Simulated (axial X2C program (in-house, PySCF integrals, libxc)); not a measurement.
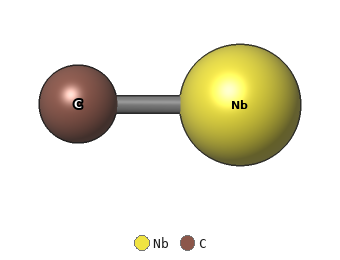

**Figure 1.** The molecule at the reference distance of 1.712 Å.

Relativistic diatomic calculation for NbC⁻

System: NbC⁻, single determinant with Ω = 1.
Method: PBE0, two-component X2C with atomic mean-field Coulomb and Gaunt terms, Nb dyall-acv3z, C dyall-av3z (cores contracted) (axial X2C program (in-house, PySCF integrals, libxc)).

## Log
```
two-component X2C + atomic mean field  PBE0
basis functions 221  fitting functions 1055  grid points 5076
iter        total energy     max residual
   1      -3855.638674763     3.28e-05
   2      -3855.638674773     8.35e-06
converged
one-electron -5479.53069464  Coulomb 1674.62762769  exact exchange -30.72712383  xc functional -94.30185868  nuclear repulsion 76.03831419  atomic mean-field constant -1.74493950
```

## The points of the curve

```
R (Å)   E (hartree)  dipole (D; origin at the first atom, positive when the second is positive)  highest filled (eV)  lowest empty (eV)
1.609  −3855.630205                                                                       −3.29                 0.35               1.71
1.661  −3855.636788                                                                       −3.84                 0.23               1.71
1.712  −3855.638675                                                                       −4.32                 0.11               1.72
1.772  −3855.636337                                                                       −4.77                 0.01               1.72
1.832  −3855.630464                                                                       −5.12                −0.01               1.72
```

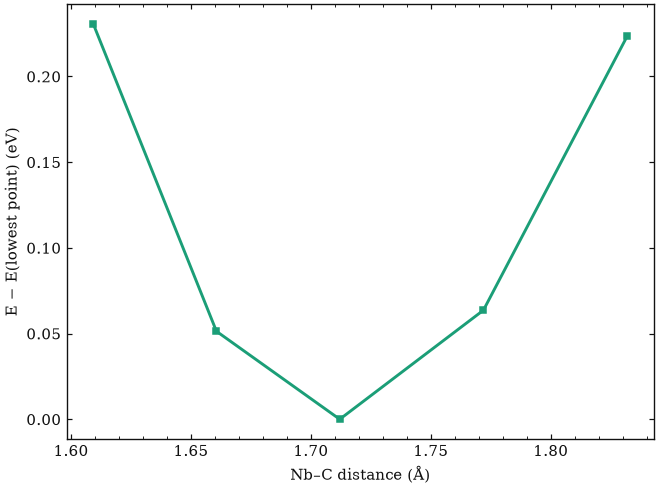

**Figure 2.** Energy at 5 bond lengths, for one set of occupations held fixed; the line joins the points. A polynomial of degree 3 through 5 points gives rₑ = 1.711 Å, ωₑ = 977.8 cm⁻¹ and Bₑ = 0.5421 cm⁻¹. The minimum lies 4.91 eV below Nb + C⁻, each computed as one determinant at the same level.

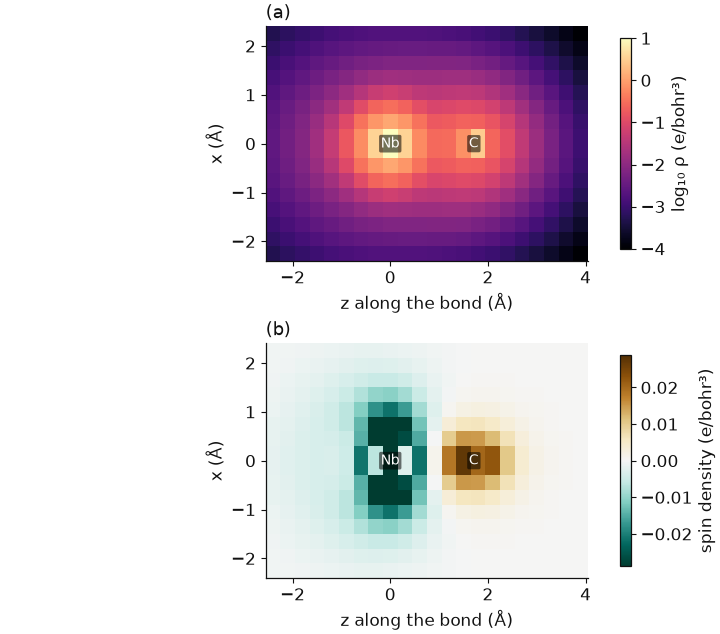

**Figure 3.** (a) electron density on a logarithmic scale; (b) spin density, in a plane that holds the axis, at 1.71 Å, on points 0.3 Å apart (one half computed, the other mirrored); the structure near the nuclei is finer than these points.

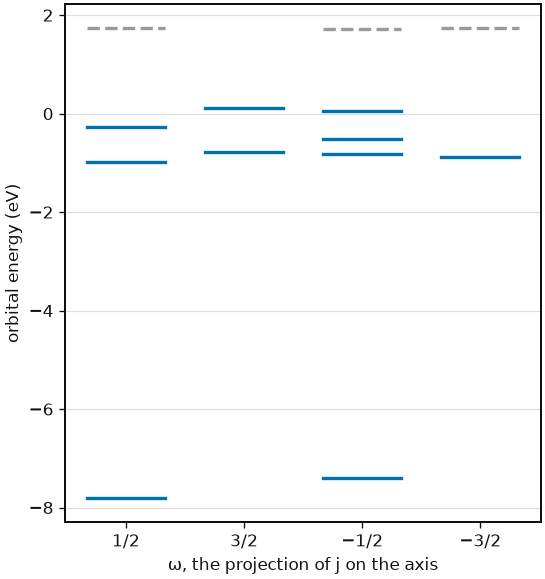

**Figure 4.** Orbital energies near the frontier at 1.71 Å, filled (solid) and empty (dashed). The highest filled spinor (3/2; 94 % Nb d, 3 % C d) lies at 0.11 eV, the lowest empty one (−1/2; 84 % Nb p, 13 % Nb s) at 1.72 eV. A filled level above zero is held only by the finite basis .

## Input
```
{"zs": [41, 6], "q": -1, "bas": ["dyall-acv3z", "dyall-av3z"], "levels": ["PBE0", "HF", "PBEsol"], "cc": true, "r0": 1.92, "thr": -1.0, "nmax": 90, "npts": 10, "nst": 2, "ntry": 6}
```

The line is the task of a batch: nuclear charges, charge, bases, the levels to run, a first guess of the distance and further settings. This report covers PBE0 with spin-orbit coupling. The log is that of the reference distance 1.712 Å, started from orbitals converged before.

Launched within a batch (the task file carries these settings):
```bash
python <driver script> task.json out
```

## Summary

| quantity | value |
| --- | --- |
| outcome | converged; a filled level lies above zero |
| bond length rₑ | 1.711 Å |
| ωₑ | 977.8 cm⁻¹ |
| energy at the minimum | −3855.63867 hartree |
| depth below the fragments | 4.91 eV |
| hardware | 1 thread of Arm Neoverse V2, 24 GiB of memory available, shared host |
| wall time | 19 s |
| peak memory | 0.69 GiB |

## Notes

The highest filled level (PBE0, up to 0.35 eV) lies above zero. That is common for anions, where the functional's self-interaction leaves the outer electrons unbound; only the finite basis holds them, so such levels depend on it. Limits: 5 of the 10 points asked for were kept.
